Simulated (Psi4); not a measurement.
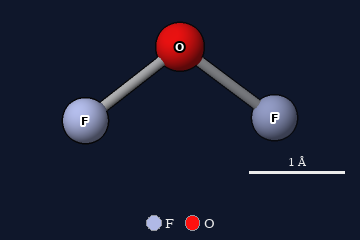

The input geometry (ball-and-stick view, seen at a tilt). Bond lengths as drawn: F–O 1.30 Å.

# Single-point calculation of OF$_{2}$ (charge +1)

System: OF$_{2}$, charge +1, multiplicity 4, SMILES F[O+]F.
Method: wB97M-V/cc-pVTZ, UKS (Psi4 1.11).

The geometry is that of the parent species in another charge or spin state. The geometry comes from this level: PBE0-D4/def2-TZVP.

### Input file (calc.in)
```
memory 2.2 GB

molecule {
  1 4
  F
  O 1 r2
  F 2 r3 1 a3

  r2 = 1.297325
  r3 = 1.297317
  a3 = 108.01616
  symmetry c1
}

set reference uks
set puream true
set e_convergence 1e-09
set d_convergence 1e-08
set scf_type pk
set dft_radial_points 99
set dft_spherical_points 590
set maxiter 100

result = energy('wb97m-v/cc-pVTZ')
print_variables()
```

Machine: 1 thread of AMD EPYC (Zen 3), 32 GiB of memory available, shared host.

Command:
```bash
psi4 -i calc.in -o calc.out -n 1
```

### What the program printed
```
Psi4 1.11 release

   => Loading Basis Set <=

    Name: CC-PVTZ
    Role: ORBITAL
    Keyword: BASIS

         ---------------------------------------------------------
                                   SCF
                              UKS Reference
                        1 Threads,   2098 MiB Core
         ---------------------------------------------------------

  ==> Geometry <==

    Molecular point group: c1
    Full point group: Cs

    Geometry (in Angstrom), charge = 1, multiplicity = 4:

       Center              X                  Y                   Z               Mass
    ------------   -----------------  -----------------  -----------------  -----------------
         F           -0.434112753600     0.982014333363     0.000000000000    18.998403162730
         O           -0.434112753600    -0.315310666637     0.000000000000    15.994914619570
         F            0.799595913928    -0.716551644300     0.000000000000    18.998403162730

  Running in c1 symmetry.

  Rotational constants: A =      2.57651  B =      0.40267  C =      0.34825 [cm^-1]
  Rotational constants: A =  77241.67812  B =  12071.76958  C =  10440.12704 [MHz]
  Nuclear repulsion =   79.155285640106115

  Charge       = 1
  Multiplicity = 4
  Electrons    = 25
  Nalpha       = 14
  Nbeta        = 11

  ==> Algorithm <==

  SCF Algorithm Type is PK.
  DIIS enabled.
  MOM disabled.
  Fractional occupation disabled.
  Guess Type is SAD.
  Energy threshold   = 1.00e-09
  Density threshold  = 1.00e-08
  Integral threshold = 1.00e-12

  ==> Primary Basis <==

  Basis Set: CC-PVTZ
    Blend: CC-PVTZ
    Number of shells: 30
    Number of basis functions: 90
    Number of Cartesian functions: 105
    Spherical Harmonics?: true
    Max angular momentum: 3

  ==> DFT Potential <==

   => LibXC <=

    Version 7.1.2

   => Composite Functional: WB97M-V <=

    wB97M-V Hyb-GGA Exchange-Correlation Functional

    Deriv               =              1
    GGA                 =           TRUE
    Meta                =           TRUE

    Exchange Hybrid     =           TRUE
    MP2 Hybrid          =          FALSE

   => Exchange-Correlation Functionals <=

    1.0000   wB97M-V exchange-correlation functional

   => Exact (HF) Exchange <=

    0.8500            HF,LR [omega = 0.3000]
    0.1500               HF

   => LibXC Density Thresholds  <==

    XC_HYB_MGGA_XC_WB97M_V:  1.00E-13

   => VV10 Non-Local Parameters <=

    VV10 B              =     6.0000E+00
    VV10 C              =     1.0000E-02

   => Molecular Quadrature <=

    Radial Scheme          =       TREUTLER
    Pruning Scheme         =           NONE
    Nuclear Scheme         =       TREUTLER

    Blocking Scheme        =         OCTREE
    BS radius alpha        =              1
    Pruning alpha          =              1
    Radial Points          =             99
    Spherical Points       =            590
    Total Points           =         166842
    Total Blocks           =           1309
    Max Points             =            256
    Max Functions          =             90
    Weights Tolerance      =       1.00E-15

  ==> Integral Setup <==

  Using in-core PK algorithm.
   Calculation information:
      Number of atoms:                   3
      Number of AO shells:              30
      Number of primitives:             78
      Number of atomic orbitals:       105
      Number of basis functions:        90

      Integral cutoff                 1.00e-12
      Number of threads:                 1

  Performing in-core PK
  Using 25159680 doubles for integral storage.
  We computed 107966 shell quartets total.
  Whereas there are 108345 unique shell quartets.

  Computing range-separated integrals for PK
  We computed 107966 wK shell quartets total.
  Whereas there are 108345 wK unique shell quartets.

  ==> DiskJK: Disk-Based J/K Matrices <==

    J tasked:                  Yes
    K tasked:                  Yes
    wK tasked:                 Yes
    Omega:               3.000E-01
    Memory [MiB]:              625
    Schwarz Cutoff:          1E-12

  Cached 100.0% of DFT collocation blocks in 0.926 [GiB].

  Minimum eigenvalue in the overlap matrix is 6.1326713979E-03.
  Reciprocal condition number of the overlap matrix is 1.5553803795E-03.
    Using symmetric orthogonalization.

  ==> Pre-Iterations <==

  SCF Guess: Superposition of Atomic Densities via on-the-fly atomic UHF (no occupation information).

   -------------------------
    Irrep   Nso     Nmo
   -------------------------
     A         90      90
   -------------------------
    Total      90      90
   -------------------------

  ==> Iterations <==

                        Total Energy        Delta E     RMS |[F,P]|

   @UKS iter SAD:  -274.45501955789189   -2.74455e+02   0.00000e+00
   @UKS iter   1:  -273.85029482553551    6.04725e-01   5.31305e-03 ADIIS/DIIS
   @UKS iter   2:  -273.86717835263124   -1.68835e-02   5.71258e-03 ADIIS/DIIS
   @UKS iter   3:  -273.93907616980113   -7.18978e-02   1.73749e-03 ADIIS/DIIS
   @UKS iter   4:  -273.94561990703244   -6.54374e-03   3.44205e-04 ADIIS/DIIS
   @UKS iter   5:  -273.94631499467835   -6.95088e-04   9.44100e-05 DIIS
   @UKS iter   6:  -273.94644324740881   -1.28253e-04   3.53192e-05 DIIS
   @UKS iter   7:  -273.94646915627823   -2.59089e-05   1.81773e-05 DIIS
   @UKS iter   8:  -273.94647272663002   -3.57035e-06   1.96430e-05 DIIS
   @UKS iter   9:  -273.94647497758126   -2.25095e-06   4.90968e-06 DIIS
   @UKS iter  10:  -273.94647566757118   -6.89990e-07   1.66109e-06 DIIS
   @UKS iter  11:  -273.94647573540652   -6.78353e-08   3.76851e-07 DIIS
   @UKS iter  12:  -273.94647573901079   -3.60427e-09   2.99645e-07 DIIS
   @UKS iter  13:  -273.94647574217993   -3.16913e-09   3.16213e-07 DIIS
   @UKS iter  14:  -273.94647573635939    5.82054e-09   2.65918e-07 DIIS
   @UKS iter  15:  -273.94647572944234    6.91705e-09   1.26408e-07 DIIS
   @UKS iter  16:  -273.94647572785834    1.58400e-09   5.13886e-08 DIIS
   @UKS iter  17:  -273.94647572783134    2.70006e-11   1.18232e-08 DIIS
   @UKS iter  18:  -273.94647572783327   -1.93268e-12   6.20909e-09 DIIS
  Energy and wave function converged.

  ==> Post-Iterations <==

   Electrons on quadrature grid:
      Nalpha   =   13.9999999227 ; deviation = -7.730e-08
      Nbeta    =   10.9999999736 ; deviation = -2.644e-08
      Ntotal   =   24.9999998963 ; deviation = -1.037e-07

   @Spin Contamination Metric:   1.736725246E-02
   @S^2 Expected:                3.750000000E+00
   @S^2 Observed:                3.767367252E+00
   @S   Expected:                1.500000000E+00
   @S   Observed:                1.500000000E+00

    Orbital Energies [Eh]
    ---------------------

    Alpha Occupied:

       1A    -25.404407     2A    -25.404377     3A    -19.986157
       4A     -1.966830     5A     -1.817735     6A     -1.491469
       7A     -1.194099     8A     -1.151292     9A     -1.129607
      10A     -0.990094    11A     -0.987402    12A     -0.973793
      13A     -0.871298    14A     -0.640491

    Alpha Virtual:

      15A     -0.291066    16A      0.269165    17A      0.269863
      18A      0.296587    19A      0.421799    20A      0.466011
      21A      0.489460    22A      0.534870    23A      0.544438
      24A      0.565005    25A      0.654858    26A      1.015458
      27A      1.032396    28A      1.046032    29A      1.103027
      30A      1.242579    31A      1.552903    32A      1.632490
      33A      1.641028    34A      1.679342    35A      1.751527
      36A      1.838396    37A      1.915865    38A      2.112925
      39A      2.179740    40A      2.276908    41A      2.342517
      42A      2.483060    43A      3.213669    44A      3.442020
      45A      3.623295    46A      4.117439    47A      4.163426
      48A      4.177350    49A      4.202471    50A      4.468274
      51A      4.519089    52A      4.612504    53A      4.717348
      54A      4.858479    55A      4.874422    56A      4.916212
      57A      5.388300    58A      5.423352    59A      5.819835
      60A      5.910838    61A      5.993007    62A      6.289699
      63A      6.414797    64A      6.530587    65A      6.533364
      66A      6.536021    67A      6.536267    68A      6.556160
      69A      6.612875    70A      6.636478    71A      6.702879
      72A      6.720697    73A      7.101725    74A      7.109423
      75A      7.240815    76A      7.270666    77A      7.673535
      78A      7.833513    79A      7.919131    80A      7.923410
      81A      7.931211    82A      7.942478    83A      8.371540
      84A      8.383027    85A      8.394107    86A      8.494930
      87A      9.083553    88A      9.345840    89A     10.674343
      90A     11.094935

    Beta Occupied:

       1A    -25.371842     2A    -25.371796     3A    -19.937203
       4A     -1.882583     5A     -1.743551     6A     -1.383472
       7A     -1.097637     8A     -1.054851     9A     -1.027013
      10A     -0.909606    11A     -0.879034

    Beta Virtual:

      12A     -0.593966    13A     -0.452229    14A     -0.200187
      15A     -0.191530    16A      0.287404    17A      0.303588
      18A      0.341951    19A      0.449726    20A      0.483246
      21A      0.507857    22A      0.558413    23A      0.567501
      24A      0.594944    25A      0.673951    26A      1.055373
      27A      1.064739    28A      1.093852    29A      1.142047
      30A      1.269961    31A      1.591084    32A      1.667429
      33A      1.678684    34A      1.705242    35A      1.805893
      36A      1.877893    37A      1.956906    38A      2.161547
      39A      2.219826    40A      2.342455    41A      2.380405
      42A      2.534654    43A      3.347500    44A      3.553135
      45A      3.685781    46A      4.179589    47A      4.231328
      48A      4.242990    49A      4.285820    50A      4.548925
      51A      4.594913    52A      4.696912    53A      4.813586
      54A      4.936063    55A      4.942897    56A      4.968153
      57A      5.476876    58A      5.490284    59A      5.991300
      60A      6.010831    61A      6.122043    62A      6.370527
      63A      6.494038    64A      6.587284    65A      6.587372
      66A      6.588198    67A      6.589422    68A      6.607447
      69A      6.668714    70A      6.702598    71A      6.780593
      72A      6.784668    73A      7.172152    74A      7.172499
      75A      7.309282    76A      7.349297    77A      7.746444
      78A      7.928445    79A      8.000398    80A      8.009051
      81A      8.022895    82A      8.026310    83A      8.462323
      84A      8.462938    85A      8.474918    86A      8.577833
      87A      9.161184    88A      9.418911    89A     10.739778
      90A     11.176625

    Final Occupation by Irrep:
              A
    DOCC [    11 ]
    SOCC [     3 ]
    NA   [    14 ]
    NB   [    11 ]

  @UKS Final Energy:  -273.94647572783327

   => Energetics <=

    Nuclear Repulsion Energy =             79.1552856401061149
    One-Electron Energy =                -528.0737426657137803
    Two-Electron Energy =                 196.2947154515942145
    DFT Exchange-Correlation Energy =     -21.4285344986928692
    Empirical Dispersion Energy =           0.0000000000000000
    VV10 Nonlocal Energy =                  0.1058003448730685
    Total Energy =                       -273.9464757278332740

  UHF NO Occupations:
  HONO-2 :   12  A 1.0000000
  HONO-1 :   13  A 1.0000000
  HONO-0 :   14  A 1.0000000
  LUNO+0 :   15  A 0.0055868
  LUNO+1 :   16  A 0.0010614
  LUNO+2 :   17  A 0.0008294
  LUNO+3 :   18  A 0.0004811

Computation Completed

Properties will be evaluated at   0.000000,   0.000000,   0.000000 [a0]

Properties computed using the SCF density matrix

 Multipole Moments:

 ------------------------------------------------------------------------------------
     Multipole            Electronic (a.u.)      Nuclear  (a.u.)        Total (a.u.)
 ------------------------------------------------------------------------------------

 L = 1.  Multiply by 2.5417464519 to convert [e a0] to [Debye]
 Dipole X            :          0.1489154           -0.3468660           -0.1979506
 Dipole Y            :          0.1080484           -0.2519404           -0.1438920
 Dipole Z            :         -0.0000000            0.0000000           -0.0000000
 Magnitude           :                                                    0.2447230

 ------------------------------------------------------------------------------------

	total time  =        114 seconds =       1.90 minutes

  Variable Map:
  ----------------------------------------------------------------------------
  "CURRENT ENERGY"              =>    -273.946475727833
  "CURRENT REFERENCE ENERGY"    =>    -273.946475727833
  "DD SOLVATION ENERGY"         =>       0.000000000000
  "DFT FUNCTIONAL TOTAL ENERGY" =>    -273.946475727833
  "DFT TOTAL ENERGY"            =>    -273.946475727833
  "DFT VV10 ENERGY"             =>       0.105800344873
  "DFT XC ENERGY"               =>     -21.428534498693
  "GRID ELECTRONS ALPHA"        =>      13.999999922705
  "GRID ELECTRONS BETA"         =>      10.999999973565
  "GRID ELECTRONS TOTAL"        =>      24.999999896269
  "NUCLEAR REPULSION ENERGY"    =>      79.155285640106
  "ONE-ELECTRON ENERGY"         =>    -528.073742665714
  "PCM POLARIZATION ENERGY"     =>       0.000000000000
  "PE ENERGY"                   =>       0.000000000000
  "SCF ITERATION ENERGY"        =>    -273.946475727833
  "SCF ITERATIONS"              =>      18.000000000000
  "SCF TOTAL ENERGY"            =>    -273.946475727833
  "TWO-ELECTRON ENERGY"         =>     196.294715451594
  "XC GRID RADIAL POINTS"       =>      99.000000000000
  "XC GRID SPHERICAL POINTS"    =>     590.000000000000
  "XC GRID TOTAL POINTS"        =>  166842.000000000000

  Array Variable Map:
  ----------------------------------------------------------------------------
  "CURRENT DIPOLE"              =>      -0.197950639867 ... -0.000000000000 1 by 3
  "SCF DIPOLE"                  =>      -0.197950639867 ... -0.000000000000 1 by 3
  "SCF TOTAL ENERGIES"          =>    -274.455019557892 ... -273.946475727833 1 by 19

    Psi4 run time: 0:01:54.71
```

### Key numbers

```json
{"quantity": "outcome", "value": "converged"}
{"quantity": "total energy", "value": "−273.946476 hartree"}
{"quantity": "basis functions", "value": "90"}
{"quantity": "⟨S²⟩", "value": "3.767"}
{"quantity": "wall time", "value": "2 min"}
{"quantity": "peak memory", "value": "1.3 GiB"}
```
